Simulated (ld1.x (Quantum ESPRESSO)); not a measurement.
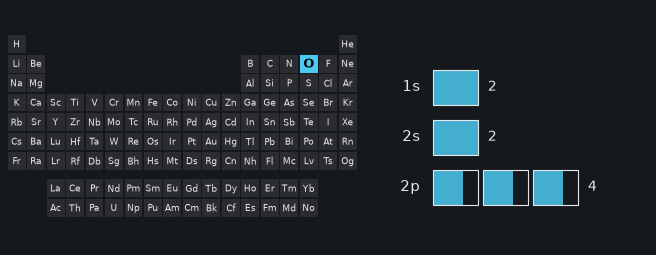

Left, the place of oxygen in the periodic table; right, the valence shells of the reference configuration: a box for each of the 2l + 1 orbitals, shaded by the share of the shell that is filled, with the electron count at the right.

# O: pseudopotential generation (part 1 of 2)

System: oxygen (O, Z = 8), core none, reference valence 1s2 2s2 2p4, valence charge 8.
Method: TM potential, PW91, fully relativistic, made with ld1.x (Quantum ESPRESSO) 7.5.

**Output**
```
     Program LD1 v.7.5
     --------------------------- All-electron run ----------------------------

     O
     dirac relativistic calculation

     atomic number is  8.00
     dft =PW91   lsd =0 sic =0 latt =0  beta=0.20 tr2=1.0E-14
     Exchange-correlation= PW91
                           (   1   4   2   2   0   0   0)
     mesh =1095 r(mesh) =  99.04343 a.u. xmin = -7.00 dx = 0.01250
     1 Ry =  13.60569312 eV, c = 137.03599908

     n l j   nl                  e(Ry)          e(Ha)          e(eV)
     Spin orbit split results
     1 0 0.5 1S 1( 2.00)       -37.8581       -18.9291      -515.0859
     2 0 0.5 2S 1( 2.00)        -1.7644        -0.8822       -24.0064
     2 1 0.5 2P 1( 1.33)        -0.6714        -0.3357        -9.1352
     2 1 1.5 2P 1( 2.67)        -0.6687        -0.3344        -9.0984
     Averaged results
     1 0     1S 1( 2.00)       -37.8581       -18.9291      -515.0859
     2 0     2S 1( 2.00)        -1.7644        -0.8822       -24.0064
     2 1     2P 1( 4.00)        -0.6696        -0.3348        -9.1107

     final scf error:  1.9E-15 reached in  22 iterations

     Etot =    -150.110746 Ry,     -75.055373 Ha,   -2042.360743 eV

     Ekin =     149.905923 Ry,      74.952961 Ha,    2039.573979 eV
     Encl =    -356.279003 Ry,    -178.139502 Ha,   -4847.422788 eV
     Eh   =      72.928094 Ry,      36.464047 Ha,     992.237266 eV
     Exc  =     -16.665759 Ry,      -8.332879 Ha,    -226.749201 eV

     normalization and overlap integrals

     s(1S/1S) =  1.000000  <r> =   0.1995  <r2> =    0.0538  r(max) =   0.1298
     s(2S/2S) =  1.000000  <r> =   1.1392  <r2> =    1.5802  r(max) =   0.8677
     s(2P/2P) =  1.000000  <r> =   1.2629  <r2> =    2.1306  r(max) =   0.8151
     s(2P/2P) =  1.000000  <r> =   1.2651  <r2> =    2.1383  r(max) =   0.8151

     ------------------------ End of All-electron run ------------------------

     --------------------- Generating NC pseudopotential ---------------------

      Generating local pot.: lloc=0, matching radius rcloc =   0.3000

     Fully relativistic calculation: |psi|^2

     Wfc 2P LC norm =  0.99993206 SC norm =  0.00006765 missing  0.00000028

     Wfc 2P LC norm =  0.99993224 SC norm =  0.00005966 missing  0.00000810

      Wfc   2P  rcut= 1.344  Using Troullier-Martins method

      Wfc   2P  rcut= 1.344  Using Troullier-Martins method

      Wfc   3D  rcut= 1.047  Using Troullier-Martins method

      Wfc   3D  rcut= 1.047  Using Troullier-Martins method

     ------------------- End of pseudopotential generation -------------------

     --------------------------- All-electron run ----------------------------

     O
     dirac relativistic calculation

     atomic number is  8.00
     dft =PW91   lsd =0 sic =0 latt =0  beta=0.20 tr2=1.0E-14
     Exchange-correlation= PW91
                           (   1   4   2   2   0   0   0)
     mesh =1095 r(mesh) =  99.04343 a.u. xmin = -7.00 dx = 0.01250
     1 Ry =  13.60569312 eV, c = 137.03599908

     n l j   nl                  e(Ry)          e(Ha)          e(eV)
     Spin orbit split results
     1 0 0.5 1S 1( 2.00)       -37.8581       -18.9291      -515.0859
     2 0 0.5 2S 1( 2.00)        -1.7644        -0.8822       -24.0064
     2 1 0.5 2P 1( 1.33)        -0.6714        -0.3357        -9.1352
     2 1 1.5 2P 1( 2.67)        -0.6687        -0.3344        -9.0984
     Averaged results
     1 0     1S 1( 2.00)       -37.8581       -18.9291      -515.0859
     2 0     2S 1( 2.00)        -1.7644        -0.8822       -24.0064
     2 1     2P 1( 4.00)        -0.6696        -0.3348        -9.1107

     final scf error:  1.9E-15 reached in  22 iterations

     Etot =    -150.110746 Ry,     -75.055373 Ha,   -2042.360743 eV

     Ekin =     149.905923 Ry,      74.952961 Ha,    2039.573979 eV
     Encl =    -356.279003 Ry,    -178.139502 Ha,   -4847.422788 eV
     Eh   =      72.928094 Ry,      36.464047 Ha,     992.237266 eV
     Exc  =     -16.665759 Ry,      -8.332879 Ha,    -226.749201 eV

     normalization and overlap integrals

     s(1S/1S) =  1.000000  <r> =   0.1995  <r2> =    0.0538  r(max) =   0.1298
     s(2S/2S) =  1.000000  <r> =   1.1392  <r2> =    1.5802  r(max) =   0.8677
     s(2P/2P) =  1.000000  <r> =   1.2629  <r2> =    2.1306  r(max) =   0.8151
     s(2P/2P) =  1.000000  <r> =   1.2651  <r2> =    2.1383  r(max) =   0.8151

     ------------------------ End of All-electron run ------------------------

     Computing logarithmic derivative in   1.49455
     Computing logarithmic derivative in   1.49455
     Computing the partial wave expansion
       no projector for channel:   0
     R is outside the sphere for l=    1 j= 0.50
     R is outside the sphere for l=    1 j= 1.50
     R is outside the sphere for l=    2 j= 1.50
     R is outside the sphere for l=    2 j= 2.50

     ---------------------- Testing the pseudopotential ----------------------

     O
     dirac relativistic calculation

     atomic number is  8.00   valence charge is  8.00
     dft =PW91   lsd =0 sic =0 latt =0  beta=0.20 tr2=1.0E-14
     mesh =1095 r(mesh) =  99.04343 xmin = -7.00 dx = 0.01250

     n l  j  nl             e AE (Ry)       e PS (Ry)    De AE-PS (Ry)
     1 0 0.5 1S   1( 2.00)      -37.85812      -37.85899        0.00087
     2 0 0.5 2S   1( 2.00)       -1.76444       -1.71787       -0.04657  !
     2 1 0.5 2P   1( 1.33)       -0.67142       -0.67142       -0.00000
     2 1 1.5 2P   1( 2.67)       -0.66872       -0.66873        0.00001

     eps = 7.3E-15  iter = 24

     Etot =    -150.110746 Ry,     -75.055373 Ha,   -2042.360743 eV
     Etotps =  -148.351514 Ry,     -74.175757 Ha,   -2018.425173 eV

     Ekin =     131.950382 Ry,      65.975191 Ha,    1795.276400 eV
     Encl =    -334.552052 Ry,    -167.276026 Ha,   -4551.812553 eV
     Ehrt =      71.132698 Ry,      35.566349 Ha,     967.809660 eV
     Ecxc =     -16.117042 Ry,      -8.058521 Ha,    -219.283533 eV
     Epseu=      -0.765499 Ry,      -0.382750 Ha,     -10.415146 eV

     ---------------------- End of pseudopotential test ----------------------
```

**Output of the test run (extracts)**
```
     ---------------------- Testing the pseudopotential ----------------------

     O
     dirac relativistic calculation

     atomic number is  8.00   valence charge is  8.00
     dft =PW91   lsd =0 sic =0 latt =0  beta=0.20 tr2=1.0E-14
     mesh =1095 r(mesh) =  99.04343 xmin = -7.00 dx = 0.01250

     n l  j  nl             e AE (Ry)       e PS (Ry)    De AE-PS (Ry)
     1 0 0.5 1S   1( 2.00)      -37.85812      -37.85899        0.00087
     2 0 0.5 2S   1( 2.00)       -1.76444       -1.71787       -0.04657  !
     2 1 0.5 2P   1( 1.33)       -0.67142       -0.67142       -0.00000
     2 1 1.5 2P   1( 2.67)       -0.66872       -0.66873        0.00001

     eps = 7.1E-15  iter = 21

     Etot =    -150.110746 Ry,     -75.055373 Ha,   -2042.360743 eV
     Etotps =  -148.351514 Ry,     -74.175757 Ha,   -2018.425176 eV

     Ekin =     131.950382 Ry,      65.975191 Ha,    1795.276399 eV
     Encl =    -334.552052 Ry,    -167.276026 Ha,   -4551.812556 eV
     Ehrt =      71.132698 Ry,      35.566349 Ha,     967.809660 eV
     Ecxc =     -16.117042 Ry,      -8.058521 Ha,    -219.283533 eV
     Epseu=      -0.765499 Ry,      -0.382750 Ha,     -10.415146 eV

     ---------------------- End of pseudopotential test ----------------------

     ---------------------- Testing the pseudopotential ----------------------

     O
     dirac relativistic calculation

     atomic number is  8.00   valence charge is  8.00
     dft =PW91   lsd =0 sic =0 latt =0  beta=0.20 tr2=1.0E-14
     mesh =1095 r(mesh) =  99.04343 xmin = -7.00 dx = 0.01250

     n l  j  nl             e AE (Ry)       e PS (Ry)    De AE-PS (Ry)
     1 0 0.5 1S   1( 2.00)      -39.24754      -39.22786       -0.01969  !
     2 0 0.5 2S   1( 2.00)       -2.91975       -2.86776       -0.05199  !
     2 1 0.5 2P   1( 1.00)       -1.80682       -1.80323       -0.00359
     2 1 1.5 2P   1( 2.00)       -1.80356       -1.80002       -0.00355

     eps = 4.5E-15  iter = 18

     Etot =    -148.896290 Ry,     -74.448145 Ha,   -2025.837230 eV
     Etotps =  -147.138347 Ry,     -73.569173 Ha,   -2001.919194 eV
     dEtot_ae =       1.214456 Ry
     dEtot_ps =       1.213167 Ry,   Delta E=       0.001289 Ry

     Ekin =     130.786681 Ry,      65.393341 Ha,    1779.443451 eV
     Encl =    -323.927773 Ry,    -161.963886 Ha,   -4407.261872 eV
     Ehrt =      61.886019 Ry,      30.943010 Ha,     842.002187 eV
     Ecxc =     -15.225292 Ry,      -7.612646 Ha,    -207.150644 eV
     Epseu=      -0.657983 Ry,      -0.328992 Ha,      -8.952316 eV

     ---------------------- End of pseudopotential test ----------------------

     ---------------------- Testing the pseudopotential ----------------------

     O
     dirac relativistic calculation

     atomic number is  8.00   valence charge is  8.00
     dft =PW91   lsd =0 sic =0 latt =0  beta=0.20 tr2=1.0E-14
     mesh =1095 r(mesh) =  99.04343 xmin = -7.00 dx = 0.01250

     n l  j  nl             e AE (Ry)       e PS (Ry)    De AE-PS (Ry)
     1 0 0.5 1S   1( 2.00)      -41.02708      -40.95661       -0.07047  !
     2 0 0.5 2S   1( 2.00)       -4.29404       -4.23047       -0.06357  !
     2 1 0.5 2P   1( 0.67)       -3.19002       -3.17293       -0.01710  !
     2 1 1.5 2P   1( 1.33)       -3.18613       -3.16917       -0.01696  !

     eps = 3.7E-15  iter = 16

     Etot =    -146.419255 Ry,     -73.209628 Ha,   -1992.135457 eV
     Etotps =  -144.670399 Ry,     -72.335200 Ha,   -1968.341056 eV
     dEtot_ae =       3.691490 Ry
     dEtot_ps =       3.681115 Ry,   Delta E=       0.010376 Ry

     Ekin =     128.465735 Ry,      64.232868 Ha,    1747.865374 eV
     Encl =    -310.513410 Ry,    -155.256705 Ha,   -4224.750166 eV
     Ehrt =      51.965733 Ry,      25.982867 Ha,     707.029822 eV
     Ecxc =     -14.132998 Ry,      -7.066499 Ha,    -192.289235 eV
     Epseu=      -0.455460 Ry,      -0.227730 Ha,      -6.196851 eV

     ---------------------- End of pseudopotential test ----------------------

     ---------------------- Testing the pseudopotential ----------------------

     O
     dirac relativistic calculation

     atomic number is  8.00   valence charge is  8.00
     dft =PW91   lsd =0 sic =0 latt =0  beta=0.20 tr2=1.0E-14
     mesh =1095 r(mesh) =  99.04343 xmin = -7.00 dx = 0.01250

     n l  j  nl             e AE (Ry)       e PS (Ry)    De AE-PS (Ry)
     1 0 0.5 1S   1( 2.00)      -43.16555      -43.00428       -0.16127  !
     2 0 0.5 2S   1( 2.00)       -5.84926       -5.76218       -0.08708  !
     2 1 0.5 2P   1( 0.33)       -4.78771       -4.73800       -0.04971  !
     2 1 1.5 2P   1( 0.67)       -4.78308       -4.73378       -0.04930  !

     eps = 8.5E-15  iter = 18

     Etot =    -142.450004 Ry,     -71.225002 Ha,   -1938.131046 eV
     Etotps =  -140.732429 Ry,     -70.366215 Ha,   -1914.762247 eV
     dEtot_ae =       7.660741 Ry
     dEtot_ps =       7.619085 Ry,   Delta E=       0.041657 Ry

     Ekin =     124.852358 Ry,      62.426179 Ha,    1698.702866 eV
     Encl =    -294.577657 Ry,    -147.288828 Ha,   -4007.933201 eV
     Ehrt =      42.105495 Ry,      21.052748 Ha,     572.874449 eV
     Ecxc =     -12.912249 Ry,      -6.456124 Ha,    -175.680095 eV
     Epseu=      -0.200377 Ry,      -0.100188 Ha,      -2.726266 eV

     ---------------------- End of pseudopotential test ----------------------

     ---------------------- Testing the pseudopotential ----------------------

     O
     dirac relativistic calculation

     atomic number is  8.00   valence charge is  8.00
     dft =PW91   lsd =0 sic =0 latt =0  beta=0.20 tr2=1.0E-14
     mesh =1095 r(mesh) =  99.04343 xmin = -7.00 dx = 0.01250

     n l  j  nl             e AE (Ry)       e PS (Ry)    De AE-PS (Ry)
     1 0 0.5 1S   1( 2.00)      -39.25371      -39.27021        0.01650  !
     2 0 0.5 2S   1( 1.00)       -2.92958       -2.87618       -0.05339  !
     2 1 0.5 2P   1( 1.33)       -1.81435       -1.80994       -0.00440
     2 1 1.5 2P   1( 2.67)       -1.81111       -1.80674       -0.00437

     eps = 6.3E-15  iter = 21

     Etot =    -147.780038 Ry,     -73.890019 Ha,   -2010.649843 eV
     Etotps =  -146.070805 Ry,     -73.035403 Ha,   -1987.394552 eV
     dEtot_ae =       2.330708 Ry
     dEtot_ps =       2.280709 Ry,   Delta E=       0.049999 Ry

     Ekin =     129.945777 Ry,      64.972888 Ha,    1768.002358 eV
     Encl =    -321.774511 Ry,    -160.887256 Ha,   -4377.965252 eV
     Ehrt =      61.732791 Ry,      30.866395 Ha,     839.917407 eV
     Ecxc =     -15.106009 Ry,      -7.553005 Ha,    -205.527727 eV
     Epseu=      -0.868852 Ry,      -0.434426 Ha,     -11.821339 eV

     ---------------------- End of pseudopotential test ----------------------

     ---------------------- Testing the pseudopotential ----------------------

     O
     dirac relativistic calculation

     atomic number is  8.00   valence charge is  8.00
     dft =PW91   lsd =0 sic =0 latt =0  beta=0.20 tr2=1.0E-14
     mesh =1095 r(mesh) =  99.04343 xmin = -7.00 dx = 0.01250

     n l  j  nl             e AE (Ry)       e PS (Ry)    De AE-PS (Ry)
     1 0 0.5 1S   1( 2.00)      -45.64121      -45.35867       -0.28254  !
     2 0 0.5 2S   1( 2.00)       -7.55712       -7.43071       -0.12641  !
     2 1 0.5 2P   1( 0.00)       -6.57278       -6.46617       -0.10661  !
     2 1 1.5 2P   1( 0.00)       -6.56732       -6.46198       -0.10534  !

     eps = 7.6E-15  iter = 32

     Etot =    -136.787453 Ry,     -68.393726 Ha,   -1861.088108 eV
     Etotps =  -135.145638 Ry,     -67.572819 Ha,   -1838.750083 eV
     dEtot_ae =      13.323293 Ry
     dEtot_ps =      13.205876 Ry,   Delta E=       0.117417 Ry

     Ekin =     119.773817 Ry,      59.886908 Ha,    1629.605794 eV
     Encl =    -276.116968 Ry,    -138.058484 Ha,   -3756.762733 eV
     Ehrt =      32.823400 Ry,      16.411700 Ha,     446.585108 eV
     Ecxc =     -11.625887 Ry,      -5.812944 Ha,    -158.178252 eV

     ---------------------- End of pseudopotential test ----------------------

     ---------------------- Testing the pseudopotential ----------------------

     O
     dirac relativistic calculation

     atomic number is  8.00   valence charge is  8.00
     dft =PW91   lsd =0 sic =0 latt =0  beta=0.20 tr2=1.0E-14
     mesh =1095 r(mesh) =  99.04343 xmin = -7.00 dx = 0.01250

     n l  j  nl             e AE (Ry)       e PS (Ry)    De AE-PS (Ry)
     1 0 0.5 1S   1( 2.00)      -37.52681      -37.52986        0.00305
     2 0 0.5 2S   1( 2.00)       -1.47138       -1.42578       -0.04560  !
     2 1 0.5 2P   1( 1.43)       -0.38844       -0.38866        0.00022
     2 1 1.5 2P   1( 2.87)       -0.38589       -0.38612        0.00023

     eps = 7.7E-15  iter = 27

     Etot =    -150.268436 Ry,     -75.134218 Ha,   -2044.506231 eV
     Etotps =  -148.509245 Ry,     -74.254623 Ha,   -2020.571218 eV
     dEtot_ae =      -0.157690 Ry
     dEtot_ps =      -0.157731 Ry,   Delta E=       0.000041 Ry

     Ekin =     132.102371 Ry,      66.051186 Ha,    1797.344321 eV
     Encl =    -337.113390 Ry,    -168.556695 Ha,   -4586.661334 eV
     Ehrt =      73.612376 Ry,      36.806188 Ha,    1001.547397 eV
     Ecxc =     -16.331102 Ry,      -8.165551 Ha,    -222.195966 eV
     Epseu=      -0.779500 Ry,      -0.389750 Ha,     -10.605637 eV
```

(Continued in part 2.) Outcome of the run: generated; 1s isn't converged at 400 Ry in the Bessel test; the pseudo-atom misses its reference levels by up to 0.63 eV (2s, which has no pseudo-wave of its own).

The calculation behind this took 3 s (wall time) on one thread (processor not recorded).
